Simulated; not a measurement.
# AlSi2B4: what a guessed cell relaxes into, part 2 of 4

Aim: relax a trial structure of AlSi2B4 and see where it ends.

DFT PBE, scalar-relativistic, plane waves, PAW. The steps go on from the part before.

**3. Rough relaxation on the coarse mesh**

File input.yaml:

```yaml
crystal:
  lattice:
    - [3.47461515, 0.0, 0.0]
    - [-1.73730758, 3.00910499, 0.0]
    - [0.0, 0.0, 7.25686095]
  atoms:
    - { symbol: Al, position: [0.0, 0.0, 0.5] }
    - { symbol: Si, position: [0.0, 0.0, 0.78735853] }
    - { symbol: Si, position: [0.0, 0.0, 0.21264147] }
    - { symbol: B, position: [0.0, 0.0, 0.0] }
    - { symbol: B, position: [0.5, 0.0, 0.0] }
    - { symbol: B, position: [0.0, 0.5, 0.0] }
    - { symbol: B, position: [0.5, 0.5, 0.0] }
basis:
  ecutwfc: 420
kpoints:
  mp_grid: { grid: [6, 6, 4] }
hamiltonian:
  xc: pbe
scf:
  occupations: { method: gaussian, width: 0.1 }
  lower_state_search: "off"
output:
  forces: true
  stress: true
  eigenvalues: true
relax:
  adjacent_minimum: "off"
  f_tol: 0.04
  max_steps: 70
  cell: { stress_tol: 0.4 }
```

The run is started by

```sh
$ dft run input.yaml --threads 1 --pin off --max-ram 2048MiB --backend cpu --events-out ev --progress --plain --runs-dir out
```

What it wrote:

```text
Warning: RAYON_NUM_THREADS=1 ignored (pool sized by the plan → 1); use --threads N
Engine: dft, aarch64-unknown-linux-gnu
Pseudopotentials: kind: paw
Pseudopotential: Al, paw, valence charge 3, recommended cutoff 420 eV (normal), Al.paw
Pseudopotential: Si, paw, valence charge 4, recommended cutoff 420 eV (normal), Si.paw
Pseudopotential: B, paw, valence charge 3, recommended cutoff 420 eV (normal), B.paw
Functional definition: PBE
  parameter kappa = 0.804
  parameter beta = 0.06672455060314922
  exchange = pbe_x(kappa = kappa, mu = beta*pi^2/3)
  correlation = pbe_c(beta = beta)
Crystal: 7 atoms, lattice volume = 75.874 Å³
Basis set: ecut = 420 eV, 1483 PW (Γ), exchange–correlation on 48×48×100 points (8 copies of the dense FFT grid, shifted against one another)
Bands: 19, of which v1, the nominal top of the filled ones, is band 12 counted from 1 (11 counted from 0)
Symmetry: 24 space group operations
Space group: P6/mmm (ITA 191), of the structure as read, at distance tolerance 4.2e-5 Å
k-points: 21 of 144
Non-local potential: Al, projectors of the file, l = 0: 2, l = 1: 2, l = 2: 1
Non-local potential: Si, projectors of the file, l = 0: 2, l = 1: 2, l = 2: 2
Non-local potential: B, projectors of the file, l = 0: 2, l = 1: 2, l = 2: 1
PAW form: soft (Blöchl's): semilocal exchange-correlation on the pseudo side does not see the compensation charge
PAW one-centre angular grid: Al, 110 points (default); XC on 64 Gauss nodes
PAW one-centre angular grid: Si, 110 points (default); XC on 64 Gauss nodes
PAW one-centre angular grid: B, 110 points (default); XC on 64 Gauss nodes
Initial density: superposition of atomic densities (neutral atoms: chi_scale 0, normalization atom), corrected by the library's trained network
Initial wavefunctions: pseudopotential atomic-orbital guess
Functional: x = pbe(κ = 0.804, μ = 0.2195149727645171), c = pbe(β = 0.06672455060314922)
SCF iter   1: F=—  HF=-2416.745681 eV  |F-HF|=—  |Δ(HF+E_count)|=         —  Δρ=1.39e-2  dr2=3.04e-1  ethr=1.77e-3  ⟨swp⟩=7.8  Hψ=2551  notcnv=0  defer=1
preconditioner: auto → Kerker (q_TF=auto, 2.236 Å⁻¹)  [metal: Δε(μ)=0.024 eV  Ē_g=10.523 eV  σ=0.100 eV  W_gap=0.13  n_scr=10 (ndim 8)  ℏωp=20.4 eV  f_vac=0.000  D(μ)=4.95/eV (n_scr^D=48)]
SCF iter   2: F=—  HF=-2416.694838 eV  |F-HF|=—  |Δ(HF+E_count)|=   5.08e-2  Δρ=6.50e-3  dr2=5.22e-2  ethr=1.32e-3  ⟨swp⟩=1.0  Hψ=567  notcnv=0  defer=1
SCF iter   3: F=—  HF=-2416.681187 eV  |F-HF|=—  |Δ(HF+E_count)|=   1.37e-2  Δρ=2.19e-3  dr2=7.08e-3  ethr=2.27e-4  ⟨swp⟩=2.2  Hψ=500  notcnv=0  defer=3
SCF iter   4: F=—  HF=-2416.679492 eV  |F-HF|=—  |Δ(HF+E_count)|=   1.70e-3  Δρ=4.88e-4  dr2=3.44e-4  ethr=3.08e-5  ⟨swp⟩=2.6  Hψ=536  notcnv=0  defer=3
SCF iter   5: F=—  HF=-2416.679478 eV  |F-HF|=—  |Δ(HF+E_count)|=   1.35e-5  Δρ=9.92e-5  dr2=1.05e-5  ethr=1.49e-6  ⟨swp⟩=1.9  Hψ=430  notcnv=0  defer=3
SCF iter   6: F=—  HF=-2416.679465 eV  |F-HF|=—  |Δ(HF+E_count)|=   1.33e-5  Δρ=1.68e-5  dr2=4.16e-7  ethr=4.55e-8  ⟨swp⟩=2.5  Hψ=628  notcnv=0  defer=16
SCF iter   7: F=-2416.679465 eV  HF=-2416.679465 eV  |F-HF|=8.96e-11  |Δ(HF+E_count)|=   3.62e-8  Δρ=2.67e-6  dr2=5.62e-9  ethr=4.35e-10  ⟨swp⟩=10.7  Hψ=2132  notcnv=0
SCF 1 converged in 7 iterations: F = -2416.679465 eV  dr2 = 5.62e-9
relax step   1: F+E_penalty+E_count = -2416.67946494 eV  Δ(F+E_penalty+E_count) = +0.000e0 eV  max|allowed force component| = 1.100e1 eV/Å  Δτ_max = 0.0000 Å  P = +63.633 GPa  Ω = 75.874 Å³  (7 SCF iters, dr2 threshold 1.00e-7 eV, accepted)
Crystal: 7 atoms, lattice volume = 81.477 Å³
Basis set: ecut = 420 eV, 1555 PW (Γ), exchange–correlation on 48×48×100 points (8 copies of the dense FFT grid, shifted against one another)
Initial density: handed on by an earlier stage of this run
Initial wavefunctions: those handed on with the density
SCF iter   1: F=—  HF=-2420.296413 eV  |F-HF|=—  |Δ(HF+E_count)|=         —  Δρ=2.54e-2  dr2=3.18e0  ethr=3.10e-3  ⟨swp⟩=6.8  Hψ=2035  notcnv=0
preconditioner: auto → none  [insulator: Δε(μ)=0.184 eV  Ē_g=9.826 eV  σ=0.100 eV  W_gap=0.73  n_scr=10 (ndim 8)  ℏωp=19.7 eV  f_vac=0.000  D(μ)=1.72/eV (n_scr^D=4)  ε∞_Penn≈5.0]
SCF iter   2: F=—  HF=-2420.069269 eV  |F-HF|=—  |Δ(HF+E_count)|=   2.27e-1  Δρ=1.36e-2  dr2=1.52e0  ethr=3.10e-3  ⟨swp⟩=3.4  Hψ=833  notcnv=0  defer=35
SCF iter   3: F=—  HF=-2419.923457 eV  |F-HF|=—  |Δ(HF+E_count)|=   1.46e-1  Δρ=5.08e-3  dr2=2.56e-2  ethr=3.10e-3  ⟨swp⟩=1.8  Hψ=581  notcnv=0  defer=33
SCF iter   4: F=—  HF=-2419.915857 eV  |F-HF|=—  |Δ(HF+E_count)|=   7.60e-3  Δρ=7.96e-4  dr2=4.73e-4  ethr=1.11e-4  ⟨swp⟩=2.1  Hψ=699  notcnv=0  defer=33
SCF iter   5: F=—  HF=-2419.915908 eV  |F-HF|=—  |Δ(HF+E_count)|=   5.11e-5  Δρ=3.66e-4  dr2=8.87e-5  ethr=2.06e-6  ⟨swp⟩=2.5  Hψ=610  notcnv=0  defer=33
SCF iter   6: F=—  HF=-2419.915890 eV  |F-HF|=—  |Δ(HF+E_count)|=   1.85e-5  Δρ=2.92e-5  dr2=1.58e-6  ethr=3.86e-7  ⟨swp⟩=2.8  Hψ=612  notcnv=0  defer=33
SCF iter   7: F=-2419.915889 eV  HF=-2419.915889 eV  |F-HF|=2.09e-7  |Δ(HF+E_count)|=   1.20e-7  Δρ=1.02e-5  dr2=2.45e-7  ethr=3.04e-9  ⟨swp⟩=10.4  Hψ=2049  notcnv=0
SCF 2 converged in 7 iterations: F = -2419.915889 eV  dr2 = 2.45e-7
relax step   2: F+E_penalty+E_count = -2419.91588927 eV  Δ(F+E_penalty+E_count) = -3.236e0 eV  max|allowed force component| = 6.831e0 eV/Å  Δτ_max = 0.0229 Å  P = +39.935 GPa  Ω = 81.477 Å³  energy of the carried Pulay correction = -6.535e-3 eV  (7 SCF iters, dr2 threshold 7.00e-7 eV, accepted)
Crystal: 7 atoms, lattice volume = 86.940 Å³
Basis set: ecut = 420 eV, 1713 PW (Γ), exchange–correlation on 48×48×100 points (8 copies of the dense FFT grid, shifted against one another)
SCF iter   1: F=—  HF=-2422.649860 eV  |F-HF|=—  |Δ(HF+E_count)|=         —  Δρ=2.36e-2  dr2=2.73e0  ethr=3.10e-3  ⟨swp⟩=6.6  Hψ=2038  notcnv=0
preconditioner: auto → Kerker (q_TF=auto, 2.186 Å⁻¹)  [metal: Δε(μ)=0.065 eV  Ē_g=9.359 eV  σ=0.100 eV  W_gap=0.35  n_scr=10 (ndim 8)  ℏωp=19.1 eV  f_vac=0.000  D(μ)=4.25/eV (n_scr^D=36)]
SCF iter   2: F=—  HF=-2422.365021 eV  |F-HF|=—  |Δ(HF+E_count)|=   2.85e-1  Δρ=9.94e-3  dr2=4.47e-1  ethr=3.10e-3  ⟨swp⟩=2.0  Hψ=627  notcnv=0  defer=24
preconditioner: auto → none  [insulator: Δε(μ)=0.135 eV  Ē_g=9.492 eV  σ=0.100 eV  W_gap=0.51  n_scr=10 (ndim 8)  ℏωp=19.1 eV  f_vac=0.000  D(μ)=2.94/eV (n_scr^D=24)  ε∞_Penn≈5.0]
SCF iter   3: F=—  HF=-2422.300718 eV  |F-HF|=—  |Δ(HF+E_count)|=   6.43e-2  Δρ=2.62e-3  dr2=2.51e-2  ethr=1.94e-3  ⟨swp⟩=2.0  Hψ=462  notcnv=0  defer=40
SCF iter   4: F=—  HF=-2422.299826 eV  |F-HF|=—  |Δ(HF+E_count)|=   8.92e-4  Δρ=1.60e-3  dr2=2.19e-2  ethr=1.09e-4  ⟨swp⟩=1.7  Hψ=580  notcnv=0  defer=38
SCF iter   5: F=—  HF=-2422.298277 eV  |F-HF|=—  |Δ(HF+E_count)|=   1.55e-3  Δρ=4.10e-4  dr2=9.37e-4  ethr=9.52e-5  ⟨swp⟩=1.0  Hψ=402  notcnv=0  defer=39
SCF iter   6: F=—  HF=-2422.298192 eV  |F-HF|=—  |Δ(HF+E_count)|=   8.51e-5  Δρ=1.65e-4  dr2=1.66e-4  ethr=4.07e-6  ⟨swp⟩=1.3  Hψ=376  notcnv=0  defer=39
SCF iter   7: F=—  HF=-2422.298356 eV  |F-HF|=—  |Δ(HF+E_count)|=   1.64e-4  Δρ=2.15e-5  dr2=1.34e-6  ethr=7.23e-7  ⟨swp⟩=1.4  Hψ=406  notcnv=0  defer=39
SCF iter   8: F=-2422.298356 eV  HF=-2422.298356 eV  |F-HF|=1.10e-9  |Δ(HF+E_count)|=   1.26e-7  Δρ=3.16e-6  dr2=7.36e-9  ethr=3.04e-9  ⟨swp⟩=10.7  Hψ=2154  notcnv=0
SCF 3 converged in 8 iterations: F = -2422.298356 eV  dr2 = 7.36e-9
relax step   3: F+E_penalty+E_count = -2422.29835615 eV  Δ(F+E_penalty+E_count) = -2.382e0 eV  max|allowed force component| = 2.841e0 eV/Å  Δτ_max = 0.0535 Å  P = +22.375 GPa  Ω = 86.940 Å³  energy of the carried Pulay correction = -1.247e-2 eV  (8 SCF iters, dr2 threshold 7.00e-7 eV, accepted)
[... from here on, the SCF cycles and remarks between the steps are left out ...]
relax step   4: F+E_penalty+E_count = -2423.50909868 eV  Δ(F+E_penalty+E_count) = -1.211e0 eV  max|allowed force component| = 9.030e-1 eV/Å  Δτ_max = 0.0305 Å  P = +12.531 GPa  Ω = 91.189 Å³  energy of the carried Pulay correction = -1.683e-2 eV  (6 SCF iters, dr2 threshold 7.00e-7 eV, accepted)
relax step   5: F+E_penalty+E_count = -2424.23029734 eV  Δ(F+E_penalty+E_count) = -7.212e-1 eV  max|allowed force component| = 8.683e-1 eV/Å  Δτ_max = 0.0093 Å  P = +6.619 GPa  Ω = 95.168 Å³  energy of the carried Pulay correction = -2.071e-2 eV  (7 SCF iters, dr2 threshold 7.00e-7 eV, accepted)
relax step   6: F+E_penalty+E_count = -2424.71320039 eV  Δ(F+E_penalty+E_count) = -4.829e-1 eV  max|allowed force component| = 3.885e-1 eV/Å  Δτ_max = 0.0293 Å  P = +1.973 GPa  Ω = 97.943 Å³  energy of the carried Pulay correction = -2.332e-2 eV  (7 SCF iters, dr2 threshold 7.00e-7 eV, accepted)
relax step   7: F+E_penalty+E_count = -2424.96827384 eV  Δ(F+E_penalty+E_count) = -2.551e-1 eV  max|allowed force component| = 2.232e-1 eV/Å  Δτ_max = 0.0286 Å  P = -0.847 GPa  Ω = 99.136 Å³  energy of the carried Pulay correction = -2.441e-2 eV  (7 SCF iters, dr2 threshold 7.00e-7 eV, accepted)
relax step   8: F+E_penalty+E_count = -2425.13282802 eV  Δ(F+E_penalty+E_count) = -1.646e-1 eV  max|allowed force component| = 7.358e-1 eV/Å  Δτ_max = 0.0248 Å  P = +0.600 GPa  Ω = 97.896 Å³  energy of the carried Pulay correction = -2.327e-2 eV  (6 SCF iters, dr2 threshold 7.00e-7 eV, accepted)
relax step   9: F+E_penalty+E_count = -2425.39551236 eV  Δ(F+E_penalty+E_count) = -2.627e-1 eV  max|allowed force component| = 9.744e-1 eV/Å  Δτ_max = 0.0542 Å  P = +2.483 GPa  Ω = 97.134 Å³  energy of the carried Pulay correction = -2.257e-2 eV  (6 SCF iters, dr2 threshold 7.00e-7 eV, accepted)
relax step  10: F+E_penalty+E_count = -2425.60311063 eV  Δ(F+E_penalty+E_count) = -2.076e-1 eV  max|allowed force component| = 3.722e-1 eV/Å  Δτ_max = 0.0885 Å  P = +0.670 GPa  Ω = 99.629 Å³  energy of the carried Pulay correction = -2.486e-2 eV  (7 SCF iters, dr2 threshold 7.00e-7 eV, accepted)
relax step  11: F+E_penalty+E_count = -2425.62396774 eV  Δ(F+E_penalty+E_count) = -2.086e-2 eV  max|allowed force component| = 3.985e-2 eV/Å  Δτ_max = 0.0369 Å  P = -0.255 GPa  Ω = 100.998 Å³  energy of the carried Pulay correction = -2.609e-2 eV  (6 SCF iters, dr2 threshold 7.00e-7 eV, accepted)
relax step  12: F+E_penalty+E_count = -2425.62483125 eV  Δ(F+E_penalty+E_count) = -8.635e-4 eV  max|allowed force component| = 1.817e-3 eV/Å  Δτ_max = 0.0018 Å  P = -0.051 GPa  Ω = 100.789 Å³  energy of the carried Pulay correction = -2.590e-2 eV  (6 SCF iters, dr2 threshold 7.00e-7 eV, accepted)
relax step  13: F+E_penalty+E_count = -2425.99411820 eV  Δ(F+E_penalty+E_count) = -3.693e-1 eV  max|allowed force component| = 3.830e-2 eV/Å  Δτ_max = 0.0000 Å  P = +1.700 GPa  Ω = 100.789 Å³  stress off target by 4.76e0 GPa  SCF on the basis re-selected at this cell (its energy is not comparable with the rows above)  (7 SCF iters)
relax step  14: F+E_penalty+E_count = -2426.05861577 eV  Δ(F+E_penalty+E_count) = -6.450e-2 eV  max|allowed force component| = 8.279e-2 eV/Å  Δτ_max = 0.0323 Å  P = +0.363 GPa  Ω = 103.966 Å³  energy of the carried Pulay correction = -2.760e-3 eV  (7 SCF iters, dr2 threshold 7.00e-7 eV, accepted)
relax step  15: F+E_penalty+E_count = -2426.07405220 eV  Δ(F+E_penalty+E_count) = -1.544e-2 eV  max|allowed force component| = 9.522e-2 eV/Å  Δτ_max = 0.0436 Å  P = +0.100 GPa  Ω = 106.478 Å³  energy of the carried Pulay correction = -5.388e-3 eV  (7 SCF iters, dr2 threshold 7.00e-7 eV, accepted)
relax step  16: F+E_penalty+E_count = -2426.10711393 eV  Δ(F+E_penalty+E_count) = -3.306e-2 eV  max|allowed force component| = 8.595e-3 eV/Å  Δτ_max = 0.0667 Å  P = +0.609 GPa  Ω = 109.697 Å³  energy of the carried Pulay correction = -9.403e-3 eV  (7 SCF iters, dr2 threshold 5.67e-7 eV, accepted)
relax step  17: F+E_penalty+E_count = -2426.14096214 eV  Δ(F+E_penalty+E_count) = -3.385e-2 eV  max|allowed force component| = 1.172e-1 eV/Å  Δτ_max = 0.0546 Å  P = +0.875 GPa  Ω = 112.752 Å³  energy of the carried Pulay correction = -1.394e-2 eV  (7 SCF iters, dr2 threshold 7.00e-7 eV, accepted)
relax step  18: F+E_penalty+E_count = -2426.16457977 eV  Δ(F+E_penalty+E_count) = -2.362e-2 eV  max|allowed force component| = 1.118e-2 eV/Å  Δτ_max = 0.0308 Å  P = +0.531 GPa  Ω = 115.781 Å³  energy of the carried Pulay correction = -1.918e-2 eV  (9 SCF iters, dr2 threshold 7.00e-7 eV, accepted)
relax step  19: F+E_penalty+E_count = -2426.16604271 eV  Δ(F+E_penalty+E_count) = -1.463e-3 eV  max|allowed force component| = 1.848e-2 eV/Å  Δτ_max = 0.0181 Å  P = +0.121 GPa  Ω = 117.591 Å³  energy of the carried Pulay correction = -2.244e-2 eV  (7 SCF iters, dr2 threshold 7.00e-7 eV, accepted)
relax step  20: F+E_penalty+E_count = -2426.22113903 eV  Δ(F+E_penalty+E_count) = -5.510e-2 eV  max|allowed force component| = 1.894e-2 eV/Å  Δτ_max = 0.0000 Å  P = +0.333 GPa  Ω = 117.591 Å³  stress off target by 8.19e-1 GPa  SCF on the basis re-selected at this cell (its energy is not comparable with the rows above)  (6 SCF iters)
relax step  21: F+E_penalty+E_count = -2426.23028088 eV  Δ(F+E_penalty+E_count) = -9.142e-3 eV  max|allowed force component| = 3.014e-3 eV/Å  Δτ_max = 0.0376 Å  P = +0.104 GPa  Ω = 120.892 Å³  energy of the carried Pulay correction = -2.538e-3 eV  (9 SCF iters, dr2 threshold 7.00e-7 eV, accepted)
relax step  22: F+E_penalty+E_count = -2426.23041850 eV  Δ(F+E_penalty+E_count) = -1.376e-4 eV  max|allowed force component| = 1.138e-3 eV/Å  Δτ_max = 0.0137 Å  P = +0.029 GPa  Ω = 122.156 Å³  energy of the carried Pulay correction = -3.637e-3 eV  (10 SCF iters, accepted)
iter 1 solved again at ethr=1.39e-7 eV; its pass at ethr=3.10e-3 eV (dr2=3.19e-5 eV) is discarded
SCF iter   1: F=—  HF=-2426.234688 eV  |F-HF|=—  |Δ(HF+E_count)|=         —  Δρ=9.68e-5  dr2=1.35e-6  ethr=1.39e-7  ⟨swp⟩=3.9  Hψ=3791  notcnv=0
preconditioner: auto → none  [insulator: Δε(μ)=0.273 eV  Ē_g=8.470 eV  σ=0.100 eV  W_gap=0.59  n_scr=8 (ndim 8)  ℏωp=15.7 eV  f_vac=0.000  D(μ)=5.16/eV (n_scr^D=52)  ε∞_Penn≈4.5]
SCF iter   2: F=—  HF=-2426.234698 eV  |F-HF|=—  |Δ(HF+E_count)|=   1.00e-5  Δρ=5.01e-5  dr2=3.82e-7  ethr=5.86e-9  ⟨swp⟩=2.0  Hψ=635  notcnv=0
SCF iter   3: F=—  HF=-2426.234705 eV  |F-HF|=—  |Δ(HF+E_count)|=   6.60e-6  Δρ=8.13e-6  dr2=1.09e-6  ethr=1.66e-9  ⟨swp⟩=2.0  Hψ=642  notcnv=0  recentre
SCF iter   4: F=—  HF=-2426.234705 eV  |F-HF|=—  |Δ(HF+E_count)|=   8.80e-8  Δρ=3.38e-6  dr2=5.96e-8  ethr=1.66e-9  ⟨swp⟩=2.0  Hψ=437  notcnv=0
SCF iter   5: F=—  HF=-2426.234705 eV  |F-HF|=—  |Δ(HF+E_count)|=   1.56e-8  Δρ=1.32e-6  dr2=9.33e-9  ethr=2.59e-10  ⟨swp⟩=1.4  Hψ=418  notcnv=0
SCF iter   6: F=-2426.234705 eV  HF=-2426.234705 eV  |F-HF|=5.18e-11  |Δ(HF+E_count)|=  4.83e-10  Δρ=3.57e-7  dr2=1.85e-10  ethr=1.95e-11  ⟨swp⟩=6.0  Hψ=1582  notcnv=0
SCF 23 converged in 6 iterations: F = -2426.234705 eV  dr2 = 1.85e-10
relax step  23: F+E_penalty+E_count = -2426.23470480 eV  Δ(F+E_penalty+E_count) = -4.286e-3 eV  max|allowed force component| = 7.158e-4 eV/Å  Δτ_max = 0.0000 Å  P = +0.034 GPa  Ω = 122.156 Å³  stress off target by 1.25e-1 GPa  SCF on the basis re-selected at this cell (its energy is not comparable with the rows above)  (6 SCF iters)
basis re-selected at this cell: Δ(F+E_penalty+E_count) = -4.286e-3 eV, ΔP = +0.005 GPa vs the last step (what re-selecting the basis moved, of the pressure what is left beyond the Pulay correction that the steps carried, after the strain that the cell walked since its last selection, with what the two solves' SCF thresholds leave and, on support functions, any second-order correction that the steps lacked; it is no measure of the basis error at this ecutwfc). This SCF's stress stands 1.25e-1 GPa from its target on what of the cell is left free (relax.cell.stress_tol is 4.00e-1 GPa) and its largest allowed force component is 7.16e-4 eV/Å (relax.f_tol is 4.00e-2 eV/Å): within both
SCF converged after 6 iterations
Free energy (F): -2426.234705 eV
Harris-Foulkes:  -2426.234705 eV  (|F-HF|=5.18e-11)
Internal energy: -2426.208921 eV  (E = F + TS)
E sigma→0 (E₀):  -2426.221813 eV
Entropy (-TS):   -0.025784 eV (-3.683 meV/atom)
Fermi energy:    4.457995 eV
--- Per-component energies (eV) ---
  E_band       = -46.720287
  E_kinetic    = 299.104179
  E_local      = -992.356303  (includes V_loc(G=0)·N_el)
  E_nonlocal   = 106.075833
  E_hartree    = 413.158833
  E_xc         = -273.809385
  E_vxc        = -268.005995  (∫ρ·V_xc dr)
  E_paw        = -1805.790525  (= ΣΔE_a)
  E_vpaw       = -17.855364  (= ΣTr[D̂ρ^β])
  E_aug_tail   = 0.000001  (compensation charges beyond the density's cutoff)
  E_ewald      = -172.591553
  E_smearing   = -0.025784  (= −TS)
  E_closure    = 0.000000  (closes the sum)
  Σ components = -2426.234705   (vs F -2426.234705, Δ=0.00e0)
--- Forces (eV/Å), atoms counted from 1 ---
  atom   1  Al    -0.00000000     0.00000000     0.00000000
  atom   2  Si     0.00000000     0.00000000     0.00071581
  atom   3  Si     0.00000000     0.00000000    -0.00071581
  atom   4  B     -0.00000000     0.00000000     0.00000000
  atom   5  B      0.00000000     0.00000000     0.00000000
  atom   6  B      0.00000000     0.00000000     0.00000000
  atom   7  B     -0.00000000    -0.00000000     0.00000000
  max |Σ_I F_I| component: 5.78e-19 eV/Å
--- Stress (GPa, compression-positive) ---
       -0.011658      -0.000000       0.000000
        0.000000      -0.011658       0.000000
        0.000000       0.000000       0.125340
  P = ⅓ Tr σ = 0.0340 GPa (0.340 kbar)
--- Band table (eV; the first three rows and the last of 21) ---
  k-point 0: bands = ["-13.0052", "-4.8873", "-4.6647", "-4.6647", "-4.6581", "-4.2742", "-3.5208", "-1.0172", "2.1127", "4.9521", "6.3372", "6.3447", "6.3447", "9.2534", "9.2534", "9.4948", "9.5388", "9.5424", "9.5424"]
  k-point 1: bands = ["-13.0052", "-4.8995", "-4.6646", "-4.6646", "-4.6580", "-4.2288", "-3.5697", "-0.9750", "2.0187", "5.1597", "6.3364", "6.3448", "6.3448", "8.4566", "9.2527", "9.2527", "9.5434", "9.5434", "10.5578"]
  k-point 2: bands = ["-13.0052", "-4.9109", "-4.6647", "-4.6647", "-4.6582", "-4.1782", "-3.6240", "-0.9322", "1.9292", "5.3932", "6.3348", "6.3447", "6.3447", "7.9645", "9.2520", "9.2520", "9.5443", "9.5443", "10.5947"]
  k-point 20: bands = ["-9.1884", "-9.1824", "-9.1824", "-1.4727", "-0.9331", "1.0861", "1.0861", "1.9547", "2.0313", "2.0313", "2.4780", "2.4780", "3.1907", "3.1914", "3.1914", "4.7146", "5.6314", "5.6314", "9.1869"]
--- Relaxed structure (20 steps of the walk, 20 accepted, 3 SCFs on fresh bases) ---
  F+E_penalty+E_count = -2426.23470480 eV   max|allowed force component| = 7.158e-4 eV/Å   (the final SCF, on the basis selected at the relaxed cell)
  cell:  # Å, volume = 122.1557 Å³
    - [3.333184190392753, 2.7692487739215295e-9, 0.0]
    - [-1.666592097594616, 2.8866221829881664, 0.0]
    - [0.0, 0.0, 12.69592673485158]
  atoms:
    - { symbol: Al, position: [8.348788241130306e-35, 7.933756607308129e-35, 0.5] }
    - { symbol: Si, position: [-3.577193208397816e-34, -9.867193067085803e-35, 0.6939698812780103] }
    - { symbol: Si, position: [2.3875552399541336e-34, 7.000373461198884e-35, 0.3060301187219892] }
    - { symbol: B, position: [3.276990126597001e-35, -3.33351121434393e-36, -6.82988529428163e-19] }
    - { symbol: B, position: [0.5000000000000001, 0.0, -6.82988529428163e-19] }
    - { symbol: B, position: [0.0, 0.5000000000000001, -6.82988529428163e-19] }
    - { symbol: B, position: [0.5, 0.5000000000000001, -6.82988529428163e-19] }
```

Run time: 55 s. Hardware: 1 thread of Arm Neoverse V2, shared host; peak memory 0.38 GiB.

Relaxation path:

```
step  E - E(step 1) (eV/cell)  largest force component (eV/Å)  pressure (GPa)  volume (Å³)
   1                   0.0000                         11.0000           63.63        75.87
   2                  -3.2364                          6.8312           39.93        81.48
   3                  -5.6189                          2.8408           22.38        86.94
   4                  -6.8296                          0.9030           12.53        91.19
   5                  -7.5508                          0.8683            6.62        95.17
   6                  -8.0337                          0.3885            1.97        97.94
   7                  -8.2888                          0.2232           -0.85        99.14
   8                  -8.4534                          0.7358            0.60        97.90
   9                  -8.7160                          0.9744            2.48        97.13
  10                  -8.9236                          0.3722            0.67        99.63
  11                  -8.9445                          0.0399           -0.25       101.00
  12                  -8.9454                          0.0018           -0.05       100.79
  13                  -9.3147                          0.0383            1.70       100.79
  14                  -9.3792                          0.0828            0.36       103.97
  15                  -9.3946                          0.0952            0.10       106.48
  16                  -9.4276                          0.0086            0.61       109.70
  17                  -9.4615                          0.1172            0.88       112.75
  18                  -9.4851                          0.0112            0.53       115.78
  19                  -9.4866                          0.0185            0.12       117.59
  20                  -9.5417                          0.0189            0.33       117.59
  21                  -9.5508                          0.0030            0.10       120.89
  22                  -9.5510                          0.0011            0.03       122.16
  23                  -9.5552                          0.0007            0.03       122.16
```

Step 1 is the start. Steps 13, 20, 23 each repeat the geometry before them on a plane-wave basis chosen anew, so the energy can jump there without any move.

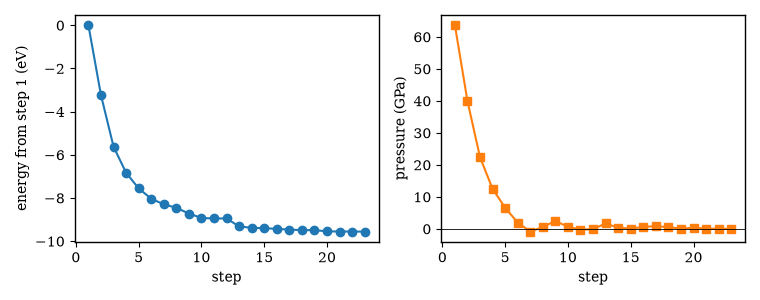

Energy and pressure along the relaxation.

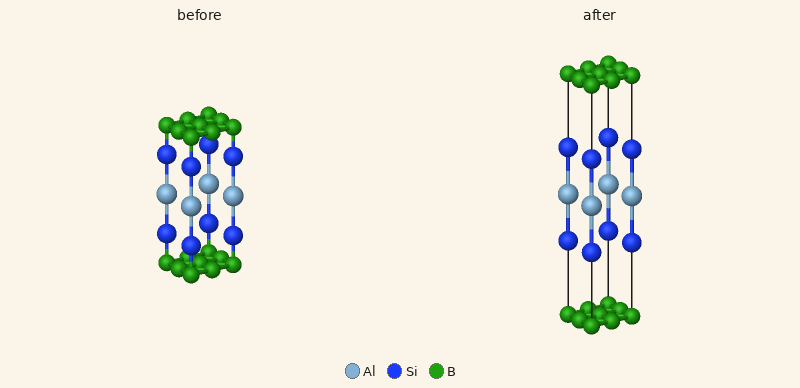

Before and after, at one scale.

|  | before | after | change |
| --- | --- | --- | --- |
| a (Å) | 3.475 | 3.333 | -4.1 % |
| b (Å) | 3.475 | 3.333 | -4.1 % |
| c (Å) | 7.257 | 12.696 | +75.0 % |
| volume (Å³/atom) | 10.84 | 17.45 | +61.0 % |
| shortest distance (Å) | 1.543 | 1.667 | +8.0 % |
| space group (0.01 Å) | P6/mmm | P6/mmm | same |

Forces and stress were held to the start's 24 operations: a distortion of lower symmetry was not tested.

(Part 2 of 4 ends here.)
